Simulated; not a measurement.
# Ca3Cl: a trial structure relaxed, part 2 of 2

Aim: relax Ca3Cl from this start, Cu3Pd type (P4/mmm, No. 123), and see where it ends.

DFT PBE, scalar-relativistic, plane waves, PAW.

### Step 4. Full relaxation

input.yaml

```yaml
crystal:
  lattice:
    - [5.3421883616, 0.0, 0.0]
    - [0.0, 5.3421883616, 0.0]
    - [0.0, 0.0, 5.2061084042]
  atoms:
    - { symbol: Ca, position: [0.0, 0.5, 0.5] }
    - { symbol: Ca, position: [0.5, 0.0, 0.5] }
    - { symbol: Ca, position: [0.5, 0.5, 0.0] }
    - { symbol: Cl, position: [0.0, 0.0, 0.0] }
basis:
  ecutwfc: 420
kpoints:
  mp_grid: { grid: [10, 10, 10] }
hamiltonian:
  xc: pbe
scf:
  occupations: { method: gaussian, width: 0.1 }
output:
  forces: true
  stress: true
  eigenvalues: true
relax:
  adjacent_minimum: "off"
  f_tol: 0.01
  max_steps: 80
  cell: { stress_tol: 0.05 }
```

Run with:

```
$ dft run input.yaml --threads 1 --pin off --max-ram 2560MiB --backend cpu --events-out ev --progress --plain --runs-dir out
```

The log of the run:

```text
Warning: RAYON_NUM_THREADS=1 ignored (pool sized by the plan → 1); use --threads N
Engine: dft, aarch64-unknown-linux-gnu
Pseudopotentials: kind: paw
Pseudopotential: Ca, paw, valence charge 10, recommended cutoff 420 eV (normal), Ca.paw
Pseudopotential: Cl, paw, valence charge 7, recommended cutoff 420 eV (normal), Cl.paw
Functional definition: PBE
  parameter kappa = 0.804
  parameter beta = 0.06672455060314922
  exchange = pbe_x(kappa = kappa, mu = beta*pi^2/3)
  correlation = pbe_c(beta = beta)
Crystal: 4 atoms, lattice volume = 148.577 Å³
Basis set: ecut = 420 eV, 2913 PW (Γ), exchange–correlation on 72×72×72 points (8 copies of the dense FFT grid, shifted against one another)
Bands: 23, of which v1, the nominal top of the filled ones, is band 19 counted from 1 (18 counted from 0)
Symmetry: 16 space group operations
Space group: P4/mmm (ITA 123), of the structure as read, at distance tolerance 5.3e-5 Å
k-points: 126 of 1000
Non-local potential: Ca, projectors of the file, l = 0: 3, l = 1: 2, l = 2: 2
Non-local potential: Cl, projectors of the file, l = 0: 2, l = 1: 2, l = 2: 2
PAW form: soft (Blöchl's): semilocal exchange-correlation on the pseudo side does not see the compensation charge
PAW one-centre angular grid: Ca, 110 points (default); XC on 64 Gauss nodes
PAW one-centre angular grid: Cl, 110 points (default); XC on 64 Gauss nodes
Initial density: superposition of atomic densities (neutral atoms: chi_scale 0, normalization atom), corrected by the library's trained network
Initial wavefunctions: pseudopotential atomic-orbital guess
Functional: x = pbe(κ = 0.804, μ = 0.2195149727645171), c = pbe(β = 0.06672455060314922)
SCF iter   1: F=—  HF=-6531.284959 eV  |F-HF|=—  |Δ(HF+E_count)|=         —  Δρ=2.99e-3  dr2=2.84e-2  ethr=1.77e-3  ⟨swp⟩=6.7  Hψ=14062  notcnv=0
preconditioner: auto → Kerker (q_TF=auto, 2.164 Å⁻¹)  [metal: Δε(μ)=0.008 eV  Ē_g=3.746 eV  σ=0.100 eV  W_gap=0.04  n_scr=26 (ndim 8)  ℏωp=10.1 eV  f_vac=0.000  D(μ)=3.41/eV (n_scr^D=18)]
SCF iter   2: F=—  HF=-6531.282994 eV  |F-HF|=—  |Δ(HF+E_count)|=   1.96e-3  Δρ=1.92e-3  dr2=1.17e-2  ethr=7.68e-5  ⟨swp⟩=1.6  Hψ=4057  notcnv=0
SCF iter   3: F=—  HF=-6531.281815 eV  |F-HF|=—  |Δ(HF+E_count)|=   1.18e-3  Δρ=5.30e-4  dr2=8.66e-4  ethr=3.15e-5  ⟨swp⟩=2.0  Hψ=3423  notcnv=0
SCF iter   4: F=—  HF=-6531.281810 eV  |F-HF|=—  |Δ(HF+E_count)|=   5.00e-6  Δρ=1.18e-4  dr2=2.95e-5  ethr=2.34e-6  ⟨swp⟩=2.0  Hψ=3202  notcnv=0  defer=1
SCF iter   5: F=—  HF=-6531.281726 eV  |F-HF|=—  |Δ(HF+E_count)|=   8.39e-5  Δρ=2.80e-5  dr2=3.02e-6  ethr=7.96e-8  ⟨swp⟩=2.0  Hψ=3590  notcnv=0
SCF iter   6: F=—  HF=-6531.281726 eV  |F-HF|=—  |Δ(HF+E_count)|=   1.09e-7  Δρ=8.78e-6  dr2=3.74e-7  ethr=8.17e-9  ⟨swp⟩=2.0  Hψ=3721  notcnv=0
SCF iter   7: F=-6531.281726 eV  HF=-6531.281726 eV  |F-HF|=1.49e-9  |Δ(HF+E_count)|=   3.52e-8  Δρ=1.92e-6  dr2=7.13e-9  ethr=2.70e-10  ⟨swp⟩=7.6  Hψ=14136  notcnv=0
SCF 1 converged in 7 iterations: F = -6531.281726 eV  dr2 = 7.13e-9
relax step   1: F+E_penalty+E_count = -6531.28172640 eV  Δ(F+E_penalty+E_count) = +0.000e0 eV  max|allowed force component| = 2.958e-29 eV/Å  Δτ_max = 0.0000 Å  P = +0.291 GPa  Ω = 148.577 Å³  (7 SCF iters, dr2 threshold 1.00e-7 eV, accepted)
Crystal: 4 atoms, lattice volume = 149.794 Å³
Basis set: ecut = 420 eV, 2921 PW (Γ), exchange–correlation on 72×72×72 points (8 copies of the dense FFT grid, shifted against one another)
Initial density: handed on by an earlier stage of this run
Initial wavefunctions: those handed on with the density
iter 1 solved again at ethr=1.03e-5 eV; its pass at ethr=3.10e-3 eV (dr2=3.80e-3 eV) is discarded
SCF iter   1: F=—  HF=-6531.286701 eV  |F-HF|=—  |Δ(HF+E_count)|=         —  Δρ=7.98e-4  dr2=3.64e-3  ethr=1.03e-5  ⟨swp⟩=2.0  Hψ=16540  notcnv=0
preconditioner: auto → Kerker (q_TF=auto, 2.161 Å⁻¹)  [metal: Δε(μ)=0.002 eV  Ē_g=3.815 eV  σ=0.100 eV  W_gap=0.01  n_scr=26 (ndim 8)  ℏωp=10.1 eV  f_vac=0.000  D(μ)=3.40/eV (n_scr^D=18)]
SCF iter   2: F=—  HF=-6531.286054 eV  |F-HF|=—  |Δ(HF+E_count)|=   6.48e-4  Δρ=3.88e-4  dr2=1.11e-3  ethr=9.84e-6  ⟨swp⟩=2.0  Hψ=3196  notcnv=0
SCF iter   3: F=—  HF=-6531.285766 eV  |F-HF|=—  |Δ(HF+E_count)|=   2.87e-4  Δρ=1.46e-4  dr2=1.51e-4  ethr=3.01e-6  ⟨swp⟩=2.0  Hψ=3420  notcnv=0
SCF iter   4: F=—  HF=-6531.285636 eV  |F-HF|=—  |Δ(HF+E_count)|=   1.31e-4  Δρ=4.64e-5  dr2=3.78e-6  ethr=4.09e-7  ⟨swp⟩=2.0  Hψ=3465  notcnv=0
SCF iter   5: F=-6531.285637 eV  HF=-6531.285637 eV  |F-HF|=1.03e-8  |Δ(HF+E_count)|=   1.97e-6  Δρ=7.09e-6  dr2=1.30e-7  ethr=1.08e-9  ⟨swp⟩=7.3  Hψ=14350  notcnv=0
SCF 2 converged in 5 iterations: F = -6531.285637 eV  dr2 = 1.30e-7
relax step   2: F+E_penalty+E_count = -6531.28563750 eV  Δ(F+E_penalty+E_count) = -3.911e-3 eV  max|allowed force component| = 1.341e-29 eV/Å  Δτ_max = 0.0000 Å  P = +0.167 GPa  Ω = 149.794 Å³  energy of the carried Pulay correction = -4.538e-5 eV  (5 SCF iters, dr2 threshold 4.00e-7 eV, accepted)
Crystal: 4 atoms, lattice volume = 157.205 Å³
Basis set: ecut = 420 eV, 3093 PW (Γ), exchange–correlation on 72×72×72 points (8 copies of the dense FFT grid, shifted against one another)
iter 1 solved again at ethr=4.24e-4 eV; its pass at ethr=3.10e-3 eV (dr2=1.57e-1 eV) is discarded
SCF iter   1: F=—  HF=-6531.391139 eV  |F-HF|=—  |Δ(HF+E_count)|=         —  Δρ=5.28e-3  dr2=1.56e-1  ethr=4.24e-4  ⟨swp⟩=1.0  Hψ=19515  notcnv=0
preconditioner: auto → Kerker (q_TF=auto, 2.144 Å⁻¹)  [metal: Δε(μ)=0.015 eV  Ē_g=3.843 eV  σ=0.100 eV  W_gap=0.08  n_scr=26 (ndim 8)  ℏωp=9.8 eV  f_vac=0.000  D(μ)=2.94/eV (n_scr^D=18)]
SCF iter   2: F=—  HF=-6531.364690 eV  |F-HF|=—  |Δ(HF+E_count)|=   2.64e-2  Δρ=2.94e-3  dr2=5.80e-2  ethr=4.22e-4  ⟨swp⟩=1.7  Hψ=3067  notcnv=0
SCF iter   3: F=—  HF=-6531.349881 eV  |F-HF|=—  |Δ(HF+E_count)|=   1.48e-2  Δρ=9.01e-4  dr2=5.50e-3  ethr=1.57e-4  ⟨swp⟩=2.0  Hψ=3436  notcnv=0
SCF iter   4: F=—  HF=-6531.348739 eV  |F-HF|=—  |Δ(HF+E_count)|=   1.14e-3  Δρ=3.04e-4  dr2=2.36e-4  ethr=1.49e-5  ⟨swp⟩=2.0  Hψ=4173  notcnv=0
SCF iter   5: F=—  HF=-6531.349048 eV  |F-HF|=—  |Δ(HF+E_count)|=   3.10e-4  Δρ=6.00e-5  dr2=1.67e-5  ethr=6.37e-7  ⟨swp⟩=2.0  Hψ=3691  notcnv=0
SCF iter   6: F=—  HF=-6531.349053 eV  |F-HF|=—  |Δ(HF+E_count)|=   4.15e-6  Δρ=2.26e-5  dr2=2.93e-6  ethr=4.53e-8  ⟨swp⟩=2.4  Hψ=4097  notcnv=0
SCF iter   7: F=-6531.349053 eV  HF=-6531.349053 eV  |F-HF|=1.05e-8  |Δ(HF+E_count)|=   1.03e-7  Δρ=8.43e-6  dr2=2.54e-7  ethr=8.05e-10  ⟨swp⟩=5.9  Hψ=15319  notcnv=0
SCF 3 converged in 7 iterations: F = -6531.349053 eV  dr2 = 2.54e-7
relax step   3: F+E_penalty+E_count = -6531.34905276 eV  Δ(F+E_penalty+E_count) = -6.342e-2 eV  max|allowed force component| = 1.499e-29 eV/Å  Δτ_max = 0.0000 Å  P = -0.580 GPa  Ω = 157.205 Å³  energy of the carried Pulay correction = -3.142e-4 eV  (7 SCF iters, dr2 threshold 2.98e-7 eV, accepted)
[... from here on, the SCF cycles and remarks between the steps are left out ...]
relax step   4: F+E_penalty+E_count = -6531.45011421 eV  Δ(F+E_penalty+E_count) = -1.011e-1 eV  max|allowed force component| = 1.420e-29 eV/Å  Δτ_max = 0.0000 Å  P = -0.593 GPa  Ω = 156.282 Å³  energy of the carried Pulay correction = -2.819e-4 eV  (7 SCF iters, dr2 threshold 4.00e-7 eV, accepted)
relax step   5: F+E_penalty+E_count = -6531.56994768 eV  Δ(F+E_penalty+E_count) = -1.198e-1 eV  max|allowed force component| = 1.193e-29 eV/Å  Δτ_max = 0.0000 Å  P = -0.468 GPa  Ω = 154.164 Å³  energy of the carried Pulay correction = -2.064e-4 eV  (7 SCF iters, dr2 threshold 4.00e-7 eV, accepted)
relax step   6: F+E_penalty+E_count = -6531.67341916 eV  Δ(F+E_penalty+E_count) = -1.035e-1 eV  max|allowed force component| = 1.154e-29 eV/Å  Δτ_max = 0.0000 Å  P = +0.014 GPa  Ω = 149.122 Å³  energy of the carried Pulay correction = -2.197e-5 eV  (7 SCF iters, dr2 threshold 4.00e-7 eV, accepted)
relax step   7: F+E_penalty+E_count = -6531.73352391 eV  Δ(F+E_penalty+E_count) = -6.010e-2 eV  max|allowed force component| = 2.830e-29 eV/Å  Δτ_max = 0.0000 Å  P = +0.172 GPa  Ω = 147.774 Å³  energy of the carried Pulay correction = +2.814e-5 eV  (6 SCF iters, dr2 threshold 4.00e-7 eV, accepted)
relax step   8: F+E_penalty+E_count = -6531.73465157 eV  Δ(F+E_penalty+E_count) = -1.128e-3 eV  max|allowed force component| = 5.029e-30 eV/Å  Δτ_max = 0.0000 Å  P = +0.035 GPa  Ω = 148.943 Å³  energy of the carried Pulay correction = -1.570e-5 eV  (6 SCF iters, dr2 threshold 1.34e-7 eV, accepted)
relax step   9: F+E_penalty+E_count = -6531.73451913 eV  Δ(F+E_penalty+E_count) = +1.324e-4 eV  max|allowed force component| = 1.213e-29 eV/Å  Δτ_max = 0.0000 Å  P = -0.050 GPa  Ω = 149.674 Å³  energy of the carried Pulay correction = -4.289e-5 eV  (9 SCF iters, rejected (line search))
relax step  10: F+E_penalty+E_count = -6531.73467489 eV  Δ(F+E_penalty+E_count) = -2.332e-5 eV  max|allowed force component| = 4.635e-30 eV/Å  Δτ_max = 0.0000 Å  P = -0.001 GPa  Ω = 149.249 Å³  energy of the carried Pulay correction = -2.713e-5 eV  (9 SCF iters, accepted)
relax step  11: F+E_penalty+E_count = -6531.74037177 eV  Δ(F+E_penalty+E_count) = -5.697e-3 eV  max|allowed force component| = 1.272e-29 eV/Å  Δτ_max = 0.0000 Å  P = +0.069 GPa  Ω = 149.249 Å³  stress off target by 1.06e-1 GPa  SCF on the basis re-selected at this cell (its energy is not comparable with the rows above)  (7 SCF iters)
relax step  12: F+E_penalty+E_count = -6531.74066186 eV  Δ(F+E_penalty+E_count) = -2.901e-4 eV  max|allowed force component| = 4.832e-30 eV/Å  Δτ_max = 0.0000 Å  P = +0.007 GPa  Ω = 149.854 Å³  energy of the carried Pulay correction = -2.256e-5 eV  (7 SCF iters, dr2 threshold 2.78e-8 eV, accepted)
iter 1 solved again at ethr=1.89e-7 eV; its pass at ethr=3.10e-3 eV (dr2=6.98e-5 eV) is discarded
SCF iter   1: F=—  HF=-6531.740680 eV  |F-HF|=—  |Δ(HF+E_count)|=         —  Δρ=5.75e-6  dr2=8.82e-9  ethr=1.89e-7  ⟨swp⟩=4.0  Hψ=22852  notcnv=0
eigensolver tolerance schedule: the retry pair's looser diagonalisation over-reported the residual by 7919.78 of it (diagonalisation noise at 0.93 of the residual, at the tolerance the schedule requests for it); recorded, not acted on — ethr = c·dr2/N_el stays at c = 1.0e-1
preconditioner: auto → Kerker (q_TF=auto, 2.161 Å⁻¹)  [metal: Δε(μ)=0.003 eV  Ē_g=3.623 eV  σ=0.100 eV  W_gap=0.02  n_scr=30 (ndim 8)  ℏωp=10.1 eV  f_vac=0.000  D(μ)=3.54/eV (n_scr^D=22)]
SCF iter   2: F=—  HF=-6531.740684 eV  |F-HF|=—  |Δ(HF+E_count)|=   4.40e-6  Δρ=3.09e-6  dr2=3.89e-9  ethr=2.38e-11  ⟨swp⟩=3.1  Hψ=6461  notcnv=0
SCF iter   3: F=—  HF=-6531.740684 eV  |F-HF|=—  |Δ(HF+E_count)|=   9.72e-8  Δρ=7.13e-7  dr2=9.80e-10  ethr=1.05e-11  ⟨swp⟩=3.0  Hψ=5368  notcnv=0
SCF iter   4: F=—  HF=-6531.740684 eV  |F-HF|=—  |Δ(HF+E_count)|=  9.12e-10  Δρ=4.24e-7  dr2=2.57e-10  ethr=2.65e-12  ⟨swp⟩=2.0  Hψ=3563  notcnv=0
SCF iter   5: F=-6531.740684 eV  HF=-6531.740684 eV  |F-HF|=1.82e-12  |Δ(HF+E_count)|=  7.69e-10  Δρ=6.93e-8  dr2=1.91e-11  ethr=1.00e-12  ⟨swp⟩=3.3  Hψ=11823  notcnv=0
SCF 13 converged in 5 iterations: F = -6531.740684 eV  dr2 = 1.91e-11
relax step  13: F+E_penalty+E_count = -6531.74068422 eV  Δ(F+E_penalty+E_count) = -2.236e-5 eV  max|allowed force component| = 6.508e-30 eV/Å  Δτ_max = 0.0000 Å  P = +0.007 GPa  Ω = 149.854 Å³  stress off target by 9.90e-3 GPa  SCF on the basis re-selected at this cell (its energy is not comparable with the rows above)  (5 SCF iters)
basis re-selected at this cell: Δ(F+E_penalty+E_count) = -2.236e-5 eV, ΔP = -0.000 GPa vs the last step (what re-selecting the basis moved, of the pressure what is left beyond the Pulay correction that the steps carried, after the strain that the cell walked since its last selection, with what the two solves' SCF thresholds leave and, on support functions, any second-order correction that the steps lacked; it is no measure of the basis error at this ecutwfc). This SCF's stress stands 9.90e-3 GPa from its target on what of the cell is left free (relax.cell.stress_tol is 5.00e-2 GPa) and its largest allowed force component is 6.51e-30 eV/Å (relax.f_tol is 1.00e-2 eV/Å): within both
SCF converged after 5 iterations
Free energy (F): -6531.740684 eV
Harris-Foulkes:  -6531.740684 eV  (|F-HF|=1.82e-12)
Internal energy: -6531.722960 eV  (E = F + TS)
E sigma→0 (E₀):  -6531.731822 eV
Entropy (-TS):   -0.017724 eV (-4.431 meV/atom)
Fermi energy:    5.069077 eV
--- Per-component energies (eV) ---
  E_band       = -544.426672
  E_kinetic    = 987.238396
  E_local      = -2759.930674  (includes V_loc(G=0)·N_el)
  E_nonlocal   = 219.926865
  E_hartree    = 914.437943
  E_xc         = -514.998267
  E_vxc        = -630.389526  (∫ρ·V_xc dr)
  E_paw        = -3233.847734  (= ΣΔE_a)
  E_vpaw       = -190.147737  (= ΣTr[D̂ρ^β])
  E_aug_tail   = 0.000073  (compensation charges beyond the density's cutoff)
  E_ewald      = -2144.549562
  E_smearing   = -0.017724  (= −TS)
  E_closure    = -0.000000  (closes the sum)
  Σ components = -6531.740684   (vs F -6531.740684, Δ=0.00e0)
--- Forces (eV/Å), atoms counted from 1 ---
  atom   1  Ca     0.00000000     0.00000000     0.00000000
  atom   2  Ca     0.00000000    -0.00000000     0.00000000
  atom   3  Ca    -0.00000000     0.00000000     0.00000000
  atom   4  Cl     0.00000000     0.00000000     0.00000000
  max |Σ_I F_I| component: 5.52e-30 eV/Å
--- Stress (GPa, compression-positive) ---
        0.009900       0.000000       0.000000
        0.000000       0.009900       0.000000
        0.000000       0.000000       0.000893
  P = ⅓ Tr σ = 0.0069 GPa (0.069 kbar)
--- Band table (eV; the first three rows and the last of 126) ---
  k-point 0: bands = ["-37.3463", "-37.3441", "-36.7512", "-18.3519", "-18.3519", "-18.3072", "-18.3072", "-18.3001", "-18.2944", "-17.7814", "-17.7814", "-17.6526", "-10.5151", "0.8827", "0.8827", "1.6227", "1.7875", "4.2577", "5.0454", "5.3362", "6.2267", "6.2267", "6.4476"]
  k-point 1: bands = ["-37.3458", "-37.3437", "-36.7508", "-18.3510", "-18.3510", "-18.3065", "-18.3053", "-18.3053", "-18.3009", "-17.7824", "-17.7824", "-17.6599", "-10.5040", "0.8976", "0.8976", "1.4988", "1.8832", "4.3828", "5.1173", "5.4055", "6.1772", "6.1772", "6.5899"]
  k-point 2: bands = ["-37.3447", "-37.3426", "-36.7498", "-18.3487", "-18.3487", "-18.3234", "-18.3179", "-18.3000", "-18.3000", "-17.7852", "-17.7852", "-17.6789", "-10.4745", "0.9373", "0.9373", "1.1650", "2.2156", "4.7399", "5.2633", "5.6085", "6.0609", "6.0609", "6.6626"]
  k-point 125: bands = ["-37.3408", "-37.3408", "-36.7472", "-18.3723", "-18.3723", "-18.3525", "-18.3310", "-18.3147", "-18.2752", "-17.7840", "-17.7840", "-17.7105", "-10.3993", "0.6056", "1.0591", "1.0591", "4.3265", "4.5608", "4.5608", "5.3202", "5.8423", "5.9677", "6.7463"]
--- Relaxed structure (11 steps of the walk, 10 accepted, 2 SCFs on fresh bases) ---
  F+E_penalty+E_count = -6531.74068422 eV   max|allowed force component| = 6.508e-30 eV/Å   (the final SCF, on the basis selected at the relaxed cell)
  cell:  # Å, volume = 149.8539 Å³
    - [6.178367236479194, -5.342056898835941e-34, 0.0]
    - [-1.3112321478960947e-33, 6.178367236479194, 0.0]
    - [0.0, 0.0, 3.9257320715815434]
  atoms:
    - { symbol: Ca, position: [1.2718303601181607e-36, 0.5, 0.5] }
    - { symbol: Ca, position: [0.5, 8.570552340242656e-37, 0.5] }
    - { symbol: Ca, position: [0.5, 0.5, 0.0] }
    - { symbol: Cl, position: [7.151295277481057e-36, 5.666026258311915e-37, 0.0] }
```

Wall time 5.4 min (1 thread of Arm Neoverse V1, shared host); peak memory 0.6 GiB.

Step by step:

```csv
step,energy from step 1 (eV/cell),largest force component (eV/Å),pressure (GPa),volume (Å³)
1,0.0000,0.0000,0.29,148.58
2,-0.0039,0.0000,0.17,149.79
3,-0.0673,0.0000,-0.58,157.21
4,-0.1684,0.0000,-0.59,156.28
5,-0.2882,0.0000,-0.47,154.16
6,-0.3917,0.0000,0.01,149.12
7,-0.4518,0.0000,0.17,147.77
8,-0.4529,0.0000,0.04,148.94
9,-0.4528,0.0000,-0.05,149.67
10,-0.4529,0.0000,0.00,149.25
11,-0.4586,0.0000,0.07,149.25
12,-0.4589,0.0000,0.01,149.85
13,-0.4590,0.0000,0.01,149.85
```

Step 1 is the start. Steps 11, 13 each repeat the geometry before them on a plane-wave basis chosen anew, so the energy can jump there without any move. Step 9 was tried and not accepted.

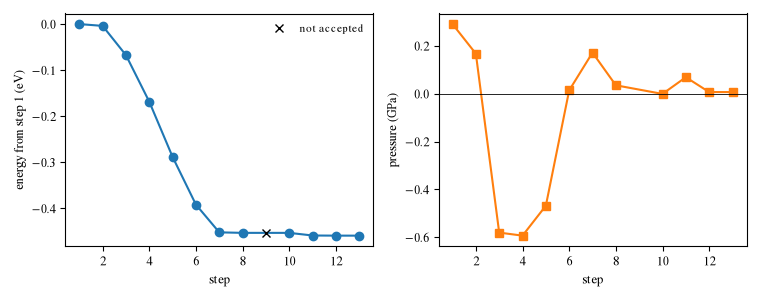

Energy and pressure along the relaxation.

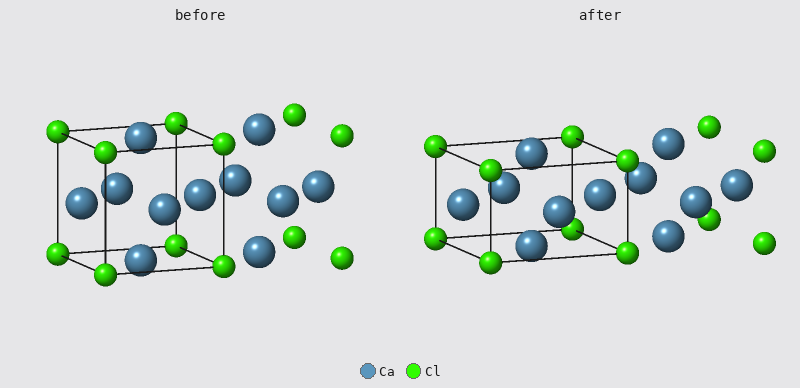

The structure before (left) and after (right) the relaxation, drawn at the same scale.

|  | before | after | change |
| --- | --- | --- | --- |
| a (Å) | 5.342 | 6.178 | +15.7 % |
| b (Å) | 5.342 | 6.178 | +15.7 % |
| c (Å) | 5.206 | 3.926 | -24.6 % |
| volume (Å³/atom) | 37.14 | 37.46 | +0.9 % |
| shortest distance (Å) | 3.730 | 3.660 | -1.9 % |
| space group (0.01 Å) | P4/mmm | P4/mmm | same |

Forces and stress were held to the start's 16 operations: a distortion of lower symmetry was not tested.

### Step 5. Results

The summary covers parts 1 to 2. Changes of volume or cell count from the first structure of part 1.

Formation energies count from the elements, computed with the same settings in runs not shown here.

```
                          quantity                                                                      value
                              cell  a = 6.178 Å, b = 6.178 Å, c = 3.926 Å, α = 90.00°, β = 90.00°, γ = 90.00°
                       space group                                                           P4/mmm (No. 123)
                            volume                                                              37.46 Å³/atom
                   gap on the mesh                                                               none (metal)
formation energy from the elements                                                             -0.426 eV/atom
```

In words: The space group stayed P4/mmm, and from the first guess the volume went from 26.42 to 37.46 Å³/atom. With -0.43 eV/atom it lies under the elements, which doesn't yet make it stable against other compounds of them. The final runs have no spin polarisation, so no magnetic state was tried and one may lie lower.
